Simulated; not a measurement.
## Current across vacuum gaps: Cu(100) / 4.75 Å vacuum / Cu(100) and others

Aim: how fast does the conductance fall with the vacuum gap, starting from Cu(100) / 4.75 Å vacuum / Cu(100)?

Main program and level: unnamed code; plane-wave DFT, LDA, PAW files; density and current solved under bias between two reservoirs (Landauer), atoms on ideal sites.

## 1. The starting structure

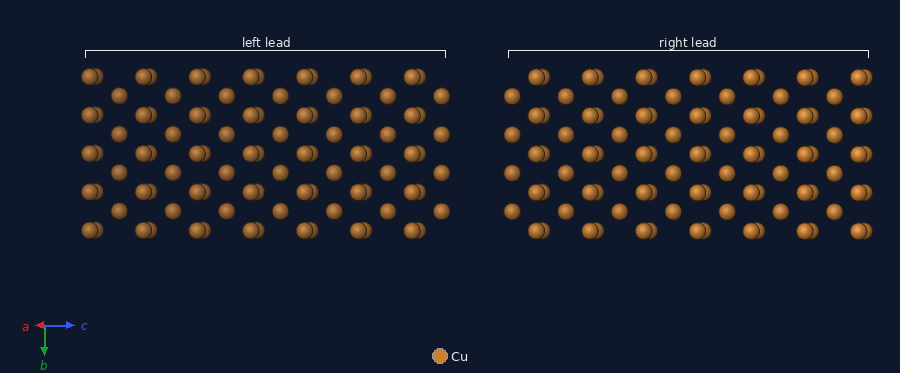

The starting structure, seen from the side, with the c axis across the page (copper orange). 1×4×1 cells are drawn. Some periodic images of atoms are drawn too.

The cell holds 28 atoms: 28 Cu. Cell: a = 2.556 Å, b = 2.556 Å, c = 65.744 Å, α = 90.0°, β = 90.0°, γ = 90.0°. It derives from Cu. Regions: left lead, 14 atoms (14 Cu); right lead, 14 atoms (14 Cu). Vacuum lies along c.

## 2. Gap of 4.75 Å

The density is solved on a 8×8 mesh with one point along the slab's normal, since vacuum closes the cell; the transmission takes a finer 16×16 mesh, because tunnelling weighs small parts of the zone. The current is taken at 300 K, and the energy step of 0.036 eV resolves that Fermi function; the density is filled with the wider smearing of 0.1 eV, which the coarser mesh needs. The outer part of each lead acts as a reservoir.

input.yaml

```yaml
crystal:
  lattice:
    - [2.5561627297, 0.0, 0.0]
    - [0.0, 2.5561627297, 0.0]
    - [0.0, 0.0, 65.74448]
  atoms:
    - { symbol: Cu, position: [0.0, 0.0, 0.1064728172] }
    - { symbol: Cu, position: [0.5, 0.5, 0.1339653154] }
    - { symbol: Cu, position: [0.0, 0.0, 0.1614578136] }
    - { symbol: Cu, position: [0.5, 0.5, 0.1889503119] }
    - { symbol: Cu, position: [0.0, 0.0, 0.2164428101] }
    - { symbol: Cu, position: [0.5, 0.5, 0.2439353083] }
    - { symbol: Cu, position: [0.0, 0.0, 0.2714278066] }
    - { symbol: Cu, position: [0.5, 0.5, 0.2989203048] }
    - { symbol: Cu, position: [0.0, 0.0, 0.326412803] }
    - { symbol: Cu, position: [0.5, 0.5, 0.3539053013] }
    - { symbol: Cu, position: [0.0, 0.0, 0.3813977995] }
    - { symbol: Cu, position: [0.5, 0.5, 0.4088902977] }
    - { symbol: Cu, position: [0.0, 0.0, 0.4363827959] }
    - { symbol: Cu, position: [0.5, 0.5, 0.4638752942] }
    - { symbol: Cu, position: [0.5, 0.5, 0.5361247058] }
    - { symbol: Cu, position: [0.0, 0.0, 0.5636172041] }
    - { symbol: Cu, position: [0.5, 0.5, 0.5911097023] }
    - { symbol: Cu, position: [0.0, 0.0, 0.6186022005] }
    - { symbol: Cu, position: [0.5, 0.5, 0.6460946987] }
    - { symbol: Cu, position: [0.0, 0.0, 0.673587197] }
    - { symbol: Cu, position: [0.5, 0.5, 0.7010796952] }
    - { symbol: Cu, position: [0.0, 0.0, 0.7285721934] }
    - { symbol: Cu, position: [0.5, 0.5, 0.7560646917] }
    - { symbol: Cu, position: [0.0, 0.0, 0.7835571899] }
    - { symbol: Cu, position: [0.5, 0.5, 0.8110496881] }
    - { symbol: Cu, position: [0.0, 0.0, 0.8385421864] }
    - { symbol: Cu, position: [0.5, 0.5, 0.8660346846] }
    - { symbol: Cu, position: [0.0, 0.0, 0.8935271828] }
kpoints:
  mp_grid: { grid: [8, 8, 1] }
hamiltonian:
  xc: lda
scf:
  occupations: { method: fermi_dirac, width: 0.1 }
  max_iter: 80
output:
  current_voltage:
    leads: [[6, 8], [20, 22]]
    bias: [0.6]
    kmesh: [16, 16]
    de: 0.036
    electrode_ends: [13, 14]
  write_potential: true
  write_density: true
  volumetric_format: npy
  elf: true
```

The run is started by

```
$ dft run input.yaml --threads 4 --pin off --max-ram 15360MiB --backend cpu --events-out ev --progress --plain --runs-dir out
```

Numbers of over 12 decimals in the logs are rounded to 6 here.

Output:

```text
Engine: dft, x86_64-unknown-linux-gnu
Pseudopotentials: kind: paw
Pseudopotential: Cu, paw, valence charge 19, recommended cutoff 420 eV (normal), Cu.paw
Functional definition: SPW92
  exchange = slater_x
  correlation = pw_c
Crystal: 28 atoms, lattice volume = 429.572 Å³
Basis set: ecut = 420 eV, 8439 PW (Γ)
Bands: 320, of which v1, the nominal top of the filled ones, is band 266 counted from 1 (265 counted from 0)
Symmetry: 16 space group operations
Space group: P4/mmm (ITA 123), of the structure as read, at distance tolerance 7.5e-5 Å
k-points: 15 of 64
Non-local potential: Cu, projectors of the file, l = 0: 3, l = 1: 2, l = 2: 3, l = 3: 1
PAW form: soft (Blöchl's): semilocal exchange-correlation on the pseudo side does not see the compensation charge
PAW frozen core: Cu, regenerated for the run's functional, and the local potential with it (the file was generated under x = pbe(κ = 0.804, μ = 0.219515), c = pbe(β = 0.066725))
PAW one-centre angular grid: Cu, 590 points (default); XC on 64 Gauss nodes
Initial density: superposition of atomic densities (neutral atoms: chi_scale 0, normalization atom), corrected by the library's trained network
Initial wavefunctions: pseudopotential atomic-orbital guess
Functional: x = slater, c = lda
SCF iter   1: F=—  HF=-183555.931971 eV  |F-HF|=—  |Δ(HF+E_count)|=         —  Δρ=2.18e-2  dr2=2.38e0  ethr=1.77e-3  ⟨swp⟩=5.8  Hψ=17347  notcnv=0  defer=272
preconditioner: auto → LDOS  [metal: Δε(μ)=0.033 eV  Ē_g=9.564 eV  σ=0.100 eV  W_gap=0.08  n_scr=174 (ndim 8)  ℏωp=31.4 eV  f_vac=0.216  D(μ)=11.97/eV (n_scr^D=46)  β→1.0]
SCF iter   2: F=—  HF=-183557.887716 eV  |F-HF|=—  |Δ(HF+E_count)|=    1.96e0  Δρ=5.91e-2  dr2=8.00e0  ethr=4.47e-4  ⟨swp⟩=2.8  Hψ=10110  notcnv=0  defer=551  recentre
SCF iter   3: F=—  HF=-183555.710358 eV  |F-HF|=—  |Δ(HF+E_count)|=    2.18e0  Δρ=5.83e-3  dr2=1.13e-1  ethr=4.47e-4  ⟨swp⟩=2.4  Hψ=9040  notcnv=0  defer=560
SCF iter   4: F=—  HF=-183555.691885 eV  |F-HF|=—  |Δ(HF+E_count)|=   1.85e-2  Δρ=1.45e-3  dr2=8.16e-3  ethr=2.12e-5  ⟨swp⟩=2.2  Hψ=7368  notcnv=0  defer=555
SCF iter   5: F=—  HF=-183555.690853 eV  |F-HF|=—  |Δ(HF+E_count)|=   1.03e-3  Δρ=4.08e-4  dr2=1.28e-3  ethr=1.53e-6  ⟨swp⟩=2.3  Hψ=6815  notcnv=0  defer=555
SCF iter   6: F=—  HF=-183555.690840 eV  |F-HF|=—  |Δ(HF+E_count)|=   1.29e-5  Δρ=1.93e-4  dr2=2.90e-4  ethr=2.41e-7  ⟨swp⟩=2.1  Hψ=6424  notcnv=0  defer=555
SCF iter   7: F=—  HF=-183555.690835 eV  |F-HF|=—  |Δ(HF+E_count)|=   4.86e-6  Δρ=8.57e-5  dr2=9.44e-5  ethr=5.46e-8  ⟨swp⟩=2.0  Hψ=5936  notcnv=0  defer=555
SCF iter   8: F=—  HF=-183555.691037 eV  |F-HF|=—  |Δ(HF+E_count)|=   2.02e-4  Δρ=3.42e-5  dr2=8.53e-6  ethr=1.78e-8  ⟨swp⟩=2.0  Hψ=5897  notcnv=0  defer=555
SCF iter   9: F=—  HF=-183555.691037 eV  |F-HF|=—  |Δ(HF+E_count)|=   4.53e-7  Δρ=1.23e-5  dr2=1.73e-6  ethr=1.60e-9  ⟨swp⟩=2.2  Hψ=6340  notcnv=0  defer=555
SCF iter  10: F=—  HF=-183555.691038 eV  |F-HF|=—  |Δ(HF+E_count)|=   3.70e-7  Δρ=1.06e-5  dr2=7.22e-7  ethr=3.26e-10  ⟨swp⟩=2.1  Hψ=6653  notcnv=0  defer=555
SCF iter  11: F=-183555.691037 eV  HF=-183555.691037 eV  |F-HF|=8.82e-9  |Δ(HF+E_count)|=   2.58e-8  Δρ=2.25e-6  dr2=1.80e-8  ethr=1.88e-11  ⟨swp⟩=12.7  Hψ=26635  notcnv=0
SCF 1 converged in 11 iterations: F = -183555.691037 eV  dr2 = 1.80e-8
  greatest PAW one-centre occupation: 1.000 electrons in one spin orbital (limit 2), on the Cu atom at site 14 (counted from 0), in its partial waves of l = 0
bias +0 V, iteration  1: dr2 6.71e-2 eV, mean Fermi level 11.4698 eV
bias +0 V, iteration  2: dr2 2.09e-3 eV, mean Fermi level 11.4645 eV
bias +0 V, iteration  3: dr2 3.84e-3 eV, mean Fermi level 11.4714 eV
bias +0 V, iteration  4: dr2 1.47e-4 eV, mean Fermi level 11.4691 eV
bias +0 V, iteration  5: dr2 4.64e-5 eV, mean Fermi level 11.4698 eV
bias +0 V, iteration  6: dr2 3.82e-6 eV, mean Fermi level 11.4696 eV
bias +0 V, iteration  7: dr2 5.00e-7 eV, mean Fermi level 11.4697 eV
bias +0 V, iteration  8: dr2 8.32e-8 eV, mean Fermi level 11.4697 eV
bias +0.6 V, iteration  1: dr2 2.50e2 eV, mean Fermi level 11.4898 eV
bias +0.6 V, iteration  2: dr2 9.67e1 eV, mean Fermi level 11.4703 eV
bias +0.6 V, iteration  3: dr2 1.11e1 eV, mean Fermi level 11.4847 eV
bias +0.6 V, iteration  4: dr2 2.32e-1 eV, mean Fermi level 11.4719 eV
bias +0.6 V, iteration  5: dr2 3.77e-3 eV, mean Fermi level 11.4706 eV
bias +0.6 V, iteration  6: dr2 2.70e-4 eV, mean Fermi level 11.4699 eV
bias +0.6 V, iteration  7: dr2 2.64e-4 eV, mean Fermi level 11.4705 eV
bias +0.6 V, iteration  8: dr2 7.05e-5 eV, mean Fermi level 11.4703 eV
bias +0.6 V, iteration  9: dr2 9.52e-6 eV, mean Fermi level 11.4703 eV
bias +0.6 V, iteration 10: dr2 5.02e-7 eV, mean Fermi level 11.4703 eV
bias +0.6 V, iteration 11: dr2 3.20e-8 eV, mean Fermi level 11.4703 eV
transmission: 138 of 1350 steps passed
transmission: 270 of 1350 steps passed
[...]
transmission: 1350 of 1350 steps passed
WARN: The output density's exchange-correlation potential varies sharply where the density is thin. Do not read a vacuum level from v_tot or v_xc, or from such a field of the output density. On a cell that repeats whose density bears no net charge and no dipole along the vacuum's axis use v_es (v_loc + v_h of the components); under efield.dipole_correction with no amplitude use v_es + v_field, which holds any externa [...]
SCF converged after 11 iterations
Free energy (F): -183555.691037 eV
Harris-Foulkes:  -183555.691037 eV  (|F-HF|=8.82e-9)
Internal energy: -183555.323710 eV  (E = F + TS)
E sigma→0 (E₀):  -183555.507374 eV
Entropy (-TS):   -0.367328 eV (-13.119 meV/atom)
Fermi energy:    11.463129 eV
--- Per-component energies (eV) ---
  E_band       = -12743.648161
  E_kinetic    = 8408.839779
  E_local      = -1327464.988771  (includes V_loc(G=0)·N_el)
  E_nonlocal   = 11048.074135
  E_hartree    = 655584.889378
  E_xc         = -2487.259145
  E_vxc        = -3225.693312  (∫ρ·V_xc dr)
  E_paw        = -44622.768128  (= ΣΔE_a)
  E_vpaw       = -12679.625409  (= ΣTr[D̂ρ^β])
  E_aug_tail   = 0.005884  (compensation charges beyond the density's cutoff)
  E_ewald      = 515965.292676
  E_core_change = 12.590482  (= ΣΔE_core)
  E_smearing   = -0.367328  (= −TS)
  E_closure    = -0.000000  (closes the sum)
  Σ components = -183555.691037   (vs F -183555.691037, Δ=0.00e0)
--- Band table (eV; the first three rows and the last of 15) ---
  k-point 0: bands = [... 262 lower, 9.9715, 9.9715, 9.9860, 9.9860, 9.9896, 9.9896, 9.9940, 9.9940, ... 50 higher]
  k-point 1: bands = [... 262 lower, 9.9021, 9.9022, 9.9304, 9.9305, 9.9938, 9.9938, 9.9963, 9.9964, ... 50 higher]
  k-point 2: bands = [... 262 lower, 9.9567, 9.9567, 9.9599, 9.9601, 10.0223, 10.0617, 10.5295, 10.5825, ... 50 higher]
  k-point 14: bands = [... 262 lower, 13.9879, 13.9879, 14.6487, 14.6487, 14.6546, 14.6546, 15.4063, 15.4063, ... 50 higher]
--- Current–voltage curve ---
  leads      : [6, 8] from 7.00 to 30.50 and [20, 22] from 35.25 to 58.74 Å, reservoirs outside 21.95 and 43.79
  electrodes : end at 30.50 and 35.25 Å
  density    : 322 bands, filled at a thermal energy of 1.000e-1 eV; current at 300 K
  bias (V)   current (A)   every other point   every other energy   edges, levels   drop (V)   electrons moved   misfit (meV)   iterations
        +0      0.0000e0            0.0000e0             0.0000e0        0.0000e0     +0.000            0.00e0           37.4   8
      +0.6     3.3281e-6           3.3099e-6            3.3282e-6      6.4287e-13     +0.578           8.68e-3           37.6   11
  At 0 V the conductance is 5.4793e-6 S, 8.3859e13 S/m².
```

Wall time 4.8 min (4 threads of Intel Xeon Platinum 8488C (Sapphire Rapids), shared host); peak memory 5.2 GiB; 18 min of CPU time.

The column dr2 measures how far the density is from self-consistency, as an energy; F and HF (Harris–Foulkes) agree once it is small.

Numbers from this step:

* free energy: -183555.6910 eV
* energy at zero smearing: -183555.5074 eV
* Fermi energy: 11.46 eV
* conductance at 0 V: 8.39e13 S/m²
* conductance at 0 V per cell: 0.07072 G₀
* current at 0.6 V: 3.33e-6 A
* voltage drop at 0.6 V: 0.5781 V
* cell area: 6.534 Å²
* I/V at the lowest positive bias, per cell: 0.07159 G₀

Cell area 6.534 Å². Current through one cell, I against bias:

```
bias (V)  current through one cell, I (μA)
   0.000                                 0
   0.600                              3.33
```

Curves for up to five of the biases; the window between the two Fermi levels is ±V/2. The transmission per spin, zone mean by energy, zero at the mean Fermi level; read off at these points:

```
energy (eV)     0 V   0.6 V
     -0.576       -  0.0476
     -0.504       -  0.0497
     -0.396       -  0.0535
     -0.324       -  0.0561
     -0.216  0.0604  0.0606
     -0.144  0.0636  0.0634
     -0.036  0.0688  0.0691
      0.000  0.0707  0.0709
      0.036  0.0726  0.0728
      0.144  0.0783  0.0789
      0.216  0.0830  0.0832
      0.324       -  0.0902
      0.396       -  0.0951
      0.504       -   0.102
      0.576       -   0.107
```

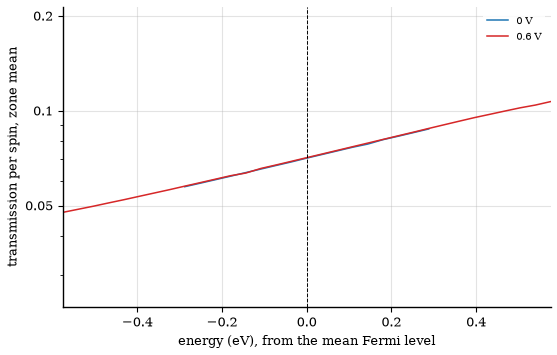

Transmission per spin, zone mean against energy.

Open channels of the leads at 0 V, zone mean against energy, zero at the Fermi level:

```
energy (eV)  channels left  channels right
     -0.288          0.879           0.879
     -0.252          0.863           0.863
     -0.216          0.863           0.863
     -0.180          0.895           0.895
     -0.144          0.895           0.895
     -0.108          0.895           0.895
     -0.072          0.895           0.895
     -0.036          0.895           0.895
      0.000          0.926           0.926
      0.036          0.926           0.926
      0.072          0.926           0.926
      0.108          0.926           0.926
      0.144          0.926           0.926
      0.180          0.926           0.926
      0.216          0.957           0.957
      0.252          0.926           0.926
      0.288          0.926           0.926
```

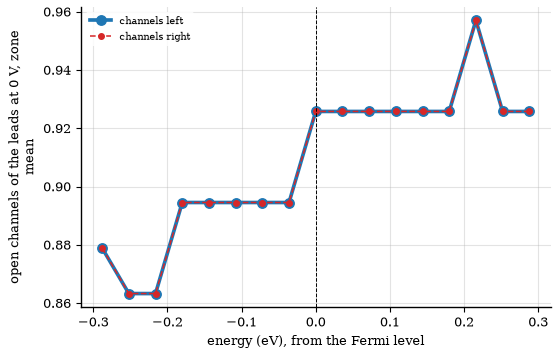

Open channels of the leads at 0 V, zone mean against energy.

The Hartree potential energy less that at 0 V, planar mean, 0.6 V by z:

```
z (Å)  Hartree potential energy less that at 0 V, planar mean, 0.6 V (eV)
    0                                                             -0.0036
    5                                                               0.264
   10                                                               0.298
   15                                                               0.291
   20                                                               0.289
   25                                                               0.291
   30                                                               0.284
   35                                                              -0.288
   40                                                              -0.288
   45                                                              -0.287
   50                                                              -0.293
   55                                                              -0.297
   60                                                              -0.292
   65                                                             -0.0441
```

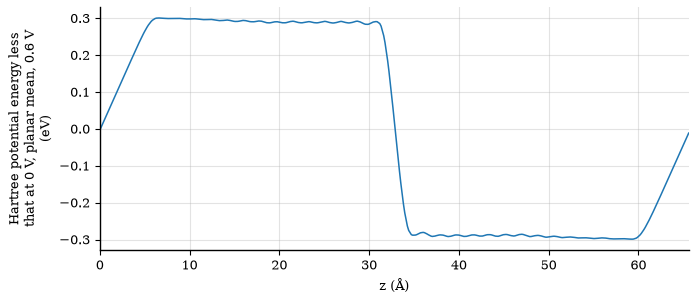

Hartree potential energy less that at 0 V, planar mean, 0.6 V against z.

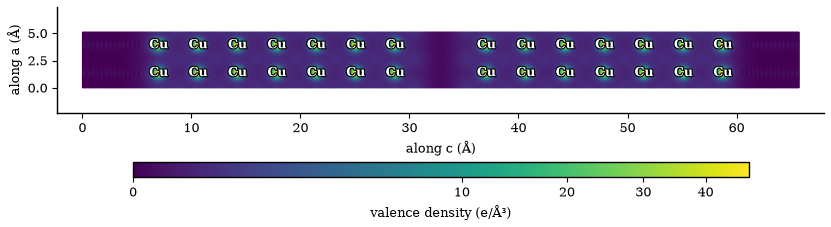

Valence density in the ca plane at fractional y = 0.000, with atoms of Cu within 0.2 Å of it. It is the smooth field of the valence electrons, not physical close to the nuclei. The map starts off the cell's origin, so that atoms lie inside it. The colour scale is stretched toward low values.

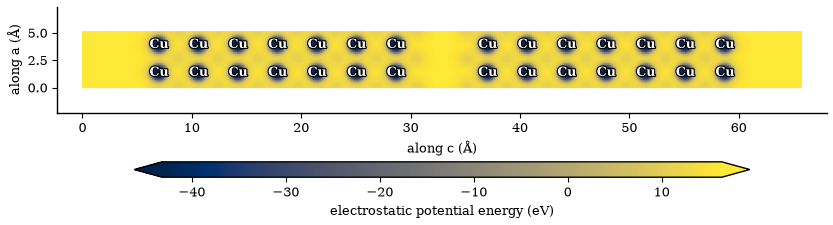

Electrostatic potential energy in the ca plane at fractional y = 0.000, with atoms of Cu within 0.2 Å of it. With pseudopotentials it is smooth inside the atoms' cores, unlike the true potential. The map starts off the cell's origin, so that atoms lie inside it.

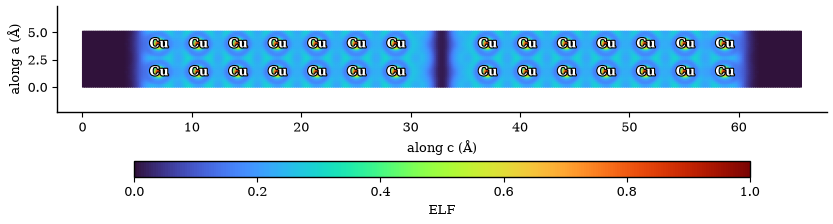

ELF in the ca plane at fractional y = 0.000, with atoms of Cu within 0.2 Å of it. It is the smooth field of the valence electrons, not physical close to the nuclei. The map starts off the cell's origin, so that atoms lie inside it.

I/V at 0.6 V is 0.07159 G0 per cell.

By hand: at 0.6 V the transmission averages 0.0716 per spin between −V/2 and V/2, so I ≈ G0 T V = 7.748×10⁻⁵ S × 0.0716 × 0.6 V = 3.3e-6 A, against 3.3e-6 A from the program's sum.

## 3. Gap of 6.5 Å, plane to plane

The electrodes are moved to 6.5 Å; the physical settings stay.

The cell differs from the one that the last finished run ended in (c 65.744 → 67.494 Å).

input.yaml

```yaml
crystal:
  lattice:
    - [2.5561627297, 0.0, 0.0]
    - [0.0, 2.5561627297, 0.0]
    - [0.0, 0.0, 67.49448]
  atoms:
    - { symbol: Cu, position: [0.0, 0.0, 0.1037121851] }
    - { symbol: Cu, position: [0.5, 0.5, 0.1304918565] }
    - { symbol: Cu, position: [0.0, 0.0, 0.157271528] }
    - { symbol: Cu, position: [0.5, 0.5, 0.1840511994] }
    - { symbol: Cu, position: [0.0, 0.0, 0.2108308709] }
    - { symbol: Cu, position: [0.5, 0.5, 0.2376105424] }
    - { symbol: Cu, position: [0.0, 0.0, 0.2643902138] }
    - { symbol: Cu, position: [0.5, 0.5, 0.2911698853] }
    - { symbol: Cu, position: [0.0, 0.0, 0.3179495568] }
    - { symbol: Cu, position: [0.5, 0.5, 0.3447292282] }
    - { symbol: Cu, position: [0.0, 0.0, 0.3715088997] }
    - { symbol: Cu, position: [0.5, 0.5, 0.3982885712] }
    - { symbol: Cu, position: [0.0, 0.0, 0.4250682426] }
    - { symbol: Cu, position: [0.5, 0.5, 0.4518479141] }
    - { symbol: Cu, position: [0.5, 0.5, 0.5481520859] }
    - { symbol: Cu, position: [0.0, 0.0, 0.5749317574] }
    - { symbol: Cu, position: [0.5, 0.5, 0.6017114288] }
    - { symbol: Cu, position: [0.0, 0.0, 0.6284911003] }
    - { symbol: Cu, position: [0.5, 0.5, 0.6552707718] }
    - { symbol: Cu, position: [0.0, 0.0, 0.6820504432] }
    - { symbol: Cu, position: [0.5, 0.5, 0.7088301147] }
    - { symbol: Cu, position: [0.0, 0.0, 0.7356097862] }
    - { symbol: Cu, position: [0.5, 0.5, 0.7623894576] }
    - { symbol: Cu, position: [0.0, 0.0, 0.7891691291] }
    - { symbol: Cu, position: [0.5, 0.5, 0.8159488006] }
    - { symbol: Cu, position: [0.0, 0.0, 0.842728472] }
    - { symbol: Cu, position: [0.5, 0.5, 0.8695081435] }
    - { symbol: Cu, position: [0.0, 0.0, 0.8962878149] }
kpoints:
  mp_grid: { grid: [8, 8, 1] }
hamiltonian:
  xc: lda
scf:
  occupations: { method: fermi_dirac, width: 0.1 }
  max_iter: 80
output:
  current_voltage:
    leads: [[6, 8], [20, 22]]
    bias: [0.6]
    kmesh: [16, 16]
    de: 0.036
    electrode_ends: [13, 14]
  write_potential: true
  write_density: true
  volumetric_format: npy
```

Output:

```text
[...]
Crystal: 28 atoms, lattice volume = 441.007 Å³
Basis set: ecut = 420 eV, 8685 PW (Γ)
Bands: 320, of which v1, the nominal top of the filled ones, is band 266 counted from 1 (265 counted from 0)
Symmetry: 16 space group operations
[...]
k-points: 15 of 64
[...]
k-point 2: bands = [... 262 lower, 9.5380, 9.5380, 9.5388, 9.5388, 9.6207, 9.6252, 10.1341, 10.1408, ... 50 higher]
  k-point 14: bands = [... 262 lower, 13.5669, 13.5669, 14.2319, 14.2319, 14.2322, 14.2322, 14.9907, 14.9907, ... 50 higher]
--- Current–voltage curve ---
[...]
electrodes : end at 30.50 and 37.00 Å
  density    : 322 bands, filled at a thermal energy of 1.000e-1 eV; current at 300 K
[...]
At 0 V the conductance is 2.0073e-7 S, 3.0721e12 S/m².
[key lines of the parts left out:]
SCF converged after 11 iterations
Free energy (F): -183555.652391 eV
Fermi energy:    11.045083 eV
```

Wall time 4.9 min (4 threads); peak memory 4.7 GiB; 18 min of CPU time.

Numbers from this step:

```yaml
free_energy: -183555.6524 eV
energy_at_zero_smearing: -183555.4691 eV
fermi_energy: 11.05 eV
conductance_at_0_v: 3.07e12 S/m²
conductance_at_0_v_per_cell: 0.002591 G₀
current_at_0p6_v: 1.26e-7 A
voltage_drop_at_0p6_v: 0.5982 V
i_v_at_the_lowest_positive_bias_per_cell: 0.002710 G₀
```

Cell area 6.534 Å². Current through one cell, I against bias:

```
bias (V)  current through one cell, I (nA)
   0.000                                 0
   0.600                               126
```

I/V at 0.6 V is 0.002710 G0 per cell, against 0.07159 at 4.75 Å.

(Part 1 of 2 ends here.)

[Logs are printed without paths, hosts, clocks, repeated set-up lines and the standing remarks that a program may print on its own settings, such as how far it seeks lower states.]

[Hosts, paths, dates, database ids (printed as entryN), source tags and the programs' standing remarks are cut or masked in the printed files.]
